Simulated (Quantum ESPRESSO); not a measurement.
**Run report: CuO, band-structure run**

System: CuO (2 atoms in the cell).
Method: Kohn-Sham DFT of a periodic cell, r2SCAN, SG15 PBE 1.2, no spin polarisation (Quantum ESPRESSO 7.5).

The structure was built on a prototype by a generator; it need not be a known phase.

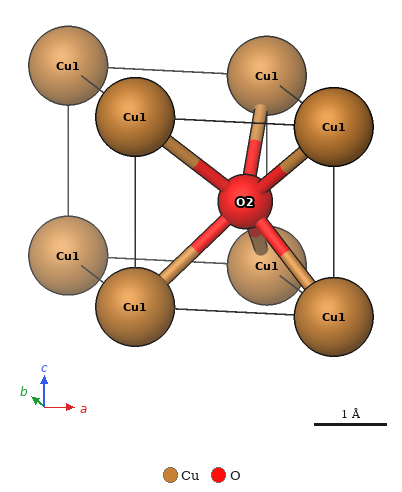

Figure 1. The input geometry (ball-and-stick view of the cell of the calculation, seen slightly off an axis; atoms are numbered from 1 in the order of the input). An atom can appear more than once, as a periodic image.

**Input file**
```
&CONTROL
  calculation = 'scf'
  prefix = 'pwscf'
  outdir = './tmp'
  pseudo_dir = './pseudo'
  tprnfor = .true.
  tstress = .true.
  disk_io = 'low'
/
&SYSTEM
  ibrav = 0
  celldm(1) = 8
  nat = 2
  ntyp = 2
  ecutwfc = 88
  nbnd = 19
  input_dft = 'r2scan'
  occupations = 'smearing'
  smearing = 'fd'
  degauss = 0.00367493
  nosym = .true.
/
&ELECTRONS
  conv_thr = 1d-08
  electron_maxstep = 120
  mixing_beta = 0.5
/
ATOMIC_SPECIES
Cu    63.5460 Cu_ONCV_PBE-1.2.upf
O     15.9990 O_ONCV_PBE-1.2.upf
CELL_PARAMETERS alat
  0.6699847072874   0.0000000000000   0.0000000000000
 -0.3349923524626   0.5802237769764   0.0000000000000
  0.0000000000000   0.0000000000000   0.6538718795346
ATOMIC_POSITIONS crystal
Cu     0.0000000000    0.0000000000    0.0000000000
O      0.6666666667    0.3333333333    0.5000000000
K_POINTS automatic
8 8 8 0 0 0
```

**File bands.in**
```
&CONTROL
  calculation = 'bands'
  prefix = 'pwscf'
  outdir = './tmp'
  pseudo_dir = './pseudo'
  disk_io = 'low'
  verbosity = 'high'
/
&SYSTEM
  ibrav = 0
  celldm(1) = 8
  nat = 2
  ntyp = 2
  ecutwfc = 88
  nbnd = 19
  input_dft = 'r2scan'
  occupations = 'smearing'
  smearing = 'fd'
  degauss = 0.00367493
  nosym = .true.
/
&ELECTRONS
  conv_thr = 1d-08
  electron_maxstep = 120
  mixing_beta = 0.5
  diago_full_acc = .true.
  startingwfc = 'random'
/
ATOMIC_SPECIES
Cu    63.5460 Cu_ONCV_PBE-1.2.upf
O     15.9990 O_ONCV_PBE-1.2.upf
CELL_PARAMETERS alat
  0.6699847072874   0.0000000000000   0.0000000000000
 -0.3349923524626   0.5802237769764   0.0000000000000
  0.0000000000000   0.0000000000000   0.6538718795346
ATOMIC_POSITIONS crystal
Cu     0.0000000000    0.0000000000    0.0000000000
O      0.6666666667    0.3333333333    0.5000000000
K_POINTS crystal
60
 0.0000000000  0.0000000000  0.0000000000 1
 0.0833333333  0.0000000000  0.0000000000 1
 0.1666666667  0.0000000000  0.0000000000 1
 0.2500000000  0.0000000000  0.0000000000 1
 0.3333333333  0.0000000000  0.0000000000 1
 0.4166666667  0.0000000000  0.0000000000 1
 0.5000000000  0.0000000000  0.0000000000 1
 0.4444444444  0.1111111111  0.0000000000 1
 0.3888888889  0.2222222222  0.0000000000 1
 0.3333333333  0.3333333333  0.0000000000 1
 0.2916666667  0.2916666667  0.0000000000 1
 0.2500000000  0.2500000000  0.0000000000 1
 0.2083333333  0.2083333333  0.0000000000 1
 0.1666666667  0.1666666667  0.0000000000 1
 0.1250000000  0.1250000000  0.0000000000 1
 0.0833333333  0.0833333333  0.0000000000 1
 0.0416666667  0.0416666667  0.0000000000 1
 0.0000000000  0.0000000000  0.0000000000 1
 0.0000000000  0.0000000000  0.0833333333 1
 0.0000000000  0.0000000000  0.1666666667 1
 0.0000000000  0.0000000000  0.2500000000 1
 0.0000000000  0.0000000000  0.3333333333 1
 0.0000000000  0.0000000000  0.4166666667 1
 0.0000000000  0.0000000000  0.5000000000 1
 0.0714285714  0.0000000000  0.5000000000 1
 0.1428571429  0.0000000000  0.5000000000 1
 0.2142857143  0.0000000000  0.5000000000 1
 0.2857142857  0.0000000000  0.5000000000 1
 0.3571428571  0.0000000000  0.5000000000 1
 0.4285714286  0.0000000000  0.5000000000 1
 0.5000000000  0.0000000000  0.5000000000 1
 0.4583333333  0.0833333333  0.5000000000 1
 0.4166666667  0.1666666667  0.5000000000 1
 0.3750000000  0.2500000000  0.5000000000 1
 0.3333333333  0.3333333333  0.5000000000 1
 0.2962962963  0.2962962963  0.5000000000 1
 0.2592592593  0.2592592593  0.5000000000 1
 0.2222222222  0.2222222222  0.5000000000 1
 0.1851851852  0.1851851852  0.5000000000 1
 0.1481481481  0.1481481481  0.5000000000 1
 0.1111111111  0.1111111111  0.5000000000 1
 0.0740740741  0.0740740741  0.5000000000 1
 0.0370370370  0.0370370370  0.5000000000 1
 0.0000000000  0.0000000000  0.5000000000 1
 0.5000000000  0.0000000000  0.5000000000 1
 0.5000000000  0.0000000000  0.4285714286 1
 0.5000000000  0.0000000000  0.3571428571 1
 0.5000000000  0.0000000000  0.2857142857 1
 0.5000000000  0.0000000000  0.2142857143 1
 0.5000000000  0.0000000000  0.1428571429 1
 0.5000000000  0.0000000000  0.0714285714 1
 0.5000000000  0.0000000000  0.0000000000 1
 0.3333333333  0.3333333333  0.0000000000 1
 0.3333333333  0.3333333333  0.0714285714 1
 0.3333333333  0.3333333333  0.1428571429 1
 0.3333333333  0.3333333333  0.2142857143 1
 0.3333333333  0.3333333333  0.2857142857 1
 0.3333333333  0.3333333333  0.3571428571 1
 0.3333333333  0.3333333333  0.4285714286 1
 0.3333333333  0.3333333333  0.5000000000 1
```

Run on 1 thread of AMD EPYC (Zen 5), 16 GiB of memory available, shared host.

Run as:
```bash
OMP_NUM_THREADS=1 pw.x -in pw.in > pw.out
OMP_NUM_THREADS=1 pw.x -in bands.in > bands.out
```

**Log**
```
This program is part of the open-source Quantum ESPRESSO suite
     for quantum simulation of materials; please cite
         "P. Giannozzi et al., J. Phys.:Condens. Matter 21 395502 (2009);
         "P. Giannozzi et al., J. Phys.:Condens. Matter 29 465901 (2017);
         "P. Giannozzi et al., J. Chem. Phys. 152 154105 (2020);
          URL
     in publications or presentations arising from this work. More details at

     IMPORTANT: XC functional enforced from input :
     Exchange-correlation= R2SCAN
                           (   0   0   0   0   0 497 498)
     Any further DFT definition will be discarded
     Please, verify this is what you really want

     G-vector sticks info
     --------------------
     sticks:   dense  smooth     PW     G-vecs:    dense   smooth      PW
     Sum         691     691    223                14497    14497    2663

     Using Slab Decomposition

     bravais-lattice index     =            0
     lattice parameter (alat)  =       8.0000  a.u.
     unit-cell volume          =     130.1437 (a.u.)^3
     number of atoms/cell      =            2
     number of atomic types    =            2
     number of electrons       =        25.00
     number of Kohn-Sham states=           19
     kinetic-energy cutoff     =      88.0000  Ry
     charge density cutoff     =     352.0000  Ry
     scf convergence threshold =      1.0E-08
     mixing beta               =       0.5000
     number of iterations used =            8  plain     mixing
     Exchange-correlation= R2SCAN
                           (   0   0   0   0   0 497 498)

     celldm(1)=   8.000000  celldm(2)=   0.000000  celldm(3)=   0.000000
     celldm(4)=   0.000000  celldm(5)=   0.000000  celldm(6)=   0.000000

     crystal axes: (cart. coord. in units of alat)
               a(1) = (   0.669985   0.000000   0.000000 )
               a(2) = (  -0.334992   0.580224   0.000000 )
               a(3) = (   0.000000   0.000000   0.653872 )

     reciprocal axes: (cart. coord. in units 2 pi/alat)
               b(1) = (  1.492571  0.861736 -0.000000 )
               b(2) = (  0.000000  1.723473  0.000000 )
               b(3) = (  0.000000 -0.000000  1.529352 )

     PseudoPot. # 1 for Cu read from file:
     Cu_ONCV_PBE-1.2.upf
     Pseudo is Norm-conserving, Zval = 19.0
     Generated using ONCVPSP code by D. R. Hamann
     Using radial grid of  602 points,  6 beta functions with:
                l(1) =   0
                l(2) =   0
                l(3) =   1
                l(4) =   1
                l(5) =   2
                l(6) =   2

     PseudoPot. # 2 for O  read from file:
     O_ONCV_PBE-1.2.upf
     Pseudo is Norm-conserving, Zval =  6.0
     Generated using ONCVPSP code by D. R. Hamann
     Using radial grid of  602 points,  4 beta functions with:
                l(1) =   0
                l(2) =   0
                l(3) =   1
                l(4) =   1

     atomic species   valence    mass     pseudopotential
     Cu               19.00    63.54600     Cu( 1.00)
     O                 6.00    15.99900     O ( 1.00)

     No symmetry found

   Cartesian axes

     site n.     atom                  positions (alat units)
         1        Cu     tau(   1) = (   0.0000000   0.0000000   0.0000000  )
         2        O      tau(   2) = (   0.3349924   0.1934079   0.3269359  )

     number of k points=   260  Fermi-Dirac smearing, width (Ry)=  0.0037

     Number of k-points >= 100: set verbosity='high' to print them.

     Dense  grid:    14497 G-vectors     FFT dimensions: (  36,  36,  32)

     WARNING: libxc functional with ID  497 depends
      on external parameters: check the user_guide of
      QE if you need to modify them or to check their
      default values.

     WARNING: libxc functional with ID  498 depends
      on external parameters: check the user_guide of
      QE if you need to modify them or to check their
      default values.

     Initial potential from superposition of free atoms

     starting charge      24.9724, renormalised to      25.0000
     Starting wfcs are random

     Self-consistent Calculation

     iteration #  1     ecut=    88.00 Ry     beta= 0.50
     Davidson diagonalization with overlap
     ethr =  1.00E-02,  avg # of iterations =  9.3

     total energy              =    -397.03886791 Ry
     estimated scf accuracy    <     210.64828560 Ry

     iteration #  2     ecut=    88.00 Ry     beta= 0.50
     Davidson diagonalization with overlap
     ethr =  1.00E-02,  avg # of iterations =  1.0

     total energy              =    -397.06160632 Ry
     estimated scf accuracy    <      50.35459371 Ry

     iteration #  3     ecut=    88.00 Ry     beta= 0.50
     Davidson diagonalization with overlap
     ethr =  1.00E-02,  avg # of iterations =  1.0

     total energy              =    -397.03870244 Ry
     estimated scf accuracy    <       7.16413658 Ry

     iteration #  4     ecut=    88.00 Ry     beta= 0.50
     Davidson diagonalization with overlap
     ethr =  1.00E-02,  avg # of iterations =  1.0

     total energy              =    -397.09594837 Ry
     estimated scf accuracy    <       0.12440184 Ry

     iteration #  5     ecut=    88.00 Ry     beta= 0.50
     Davidson diagonalization with overlap
     ethr =  4.98E-04,  avg # of iterations =  1.1

     total energy              =    -397.09728616 Ry
     estimated scf accuracy    <       0.00489591 Ry

     iteration #  6     ecut=    88.00 Ry     beta= 0.50
     Davidson diagonalization with overlap
     ethr =  1.96E-05,  avg # of iterations =  1.5

     total energy              =    -397.09731408 Ry
     estimated scf accuracy    <       0.00715003 Ry

     iteration #  7     ecut=    88.00 Ry     beta= 0.50
     Davidson diagonalization with overlap
     ethr =  1.96E-05,  avg # of iterations =  1.0

     total energy              =    -397.09733210 Ry
     estimated scf accuracy    <       0.00007323 Ry

     iteration #  8     ecut=    88.00 Ry     beta= 0.50
     Davidson diagonalization with overlap
     ethr =  2.93E-07,  avg # of iterations =  1.8

     total energy              =    -397.09733258 Ry
     estimated scf accuracy    <       0.00013439 Ry

     iteration #  9     ecut=    88.00 Ry     beta= 0.50
     Davidson diagonalization with overlap
     ethr =  2.93E-07,  avg # of iterations =  1.0

     total energy              =    -397.09733287 Ry
     estimated scf accuracy    <       0.00000588 Ry

     iteration # 10     ecut=    88.00 Ry     beta= 0.50
     Davidson diagonalization with overlap
     ethr =  2.35E-08,  avg # of iterations =  1.0

     total energy              =    -397.09733287 Ry
     estimated scf accuracy    <       0.00000044 Ry

     iteration # 11     ecut=    88.00 Ry     beta= 0.50
     Davidson diagonalization with overlap
     ethr =  1.74E-09,  avg # of iterations =  1.0

     total energy              =    -397.09733288 Ry
     estimated scf accuracy    <       0.00000007 Ry

     iteration # 12     ecut=    88.00 Ry     beta= 0.50
     Davidson diagonalization with overlap
     ethr =  2.71E-10,  avg # of iterations =  1.0

     total energy              =    -397.09733288 Ry
     estimated scf accuracy    <       0.00000003 Ry

     iteration # 13     ecut=    88.00 Ry     beta= 0.50
     Davidson diagonalization with overlap
     ethr =  1.01E-10,  avg # of iterations =  1.0

     End of self-consistent calculation

     Number of k-points >= 100: set verbosity='high' to print the bands.

     the Fermi energy is    12.7103 ev

!    total energy              =    -397.09733288 Ry
     estimated scf accuracy    <          1.0E-09 Ry
     smearing contrib. (-TS)   =      -0.00126379 Ry
     internal energy E=F+TS    =    -397.09606909 Ry

     The total energy is F=E-TS. E is the sum of the following terms:
     one-electron contribution =    -224.81736912 Ry
     hartree contribution      =     125.60010355 Ry
     xc contribution           =     -41.96841259 Ry
     ewald contribution        =    -255.91039092 Ry

     convergence has been achieved in  13 iterations

     Forces acting on atoms (cartesian axes, Ry/au):

     atom    1 type  1   force =     0.00000003   -0.00000007   -0.00000005
     atom    2 type  2   force =    -0.00000003    0.00000007    0.00000005

     Total force =     0.000000     Total SCF correction =     0.000000
     SCF correction compared to forces is large: reduce conv_thr to get better values

     Computing stress (Cartesian axis) and pressure

          total   stress  (Ry/bohr**3)                   (kbar)     P=      -76.55
  -0.00021437  -0.00000000   0.00000000          -31.53       -0.00        0.00
  -0.00000000  -0.00021437  -0.00000000           -0.00      -31.54       -0.00
   0.00000000  -0.00000000  -0.00113235            0.00       -0.00     -166.57

=------------------------------------------------------------------------------=
   JOB DONE.
=------------------------------------------------------------------------------=
```

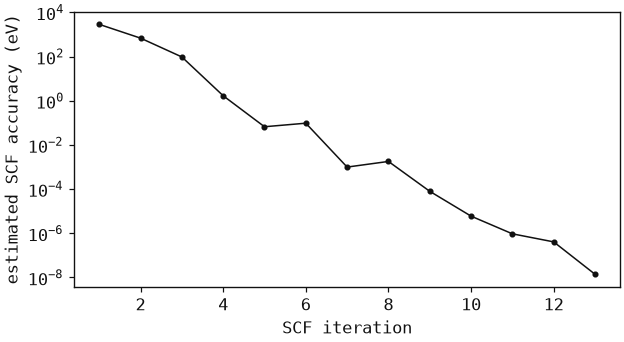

Figure 2. Convergence of the self-consistent field: estimated SCF accuracy against the iteration. The field takes 13 iterations in all.

**Results in brief**

```tsv
quantity	value
outcome	converged
space group (tolerance 0.01 Å)	P-6m2 (187)
electrons treated	25
free energy	−5402.7845 eV
Fermi energy	12.710 eV
gap on the k-point mesh	none (metallic)
pressure	−7.65 GPa
largest force (length of the vector)	under 0.001 eV/Å
wall time	3.3 min
peak memory	0.19 GiB
```

Further notes kept with the run: potentials made for another functional. Notes on the run: SCF correction compared to forces is large. Points of doubt noted for this run: coarse mesh; potentials made for another functional. The run has no spin polarisation, so a magnetic state may lie lower.
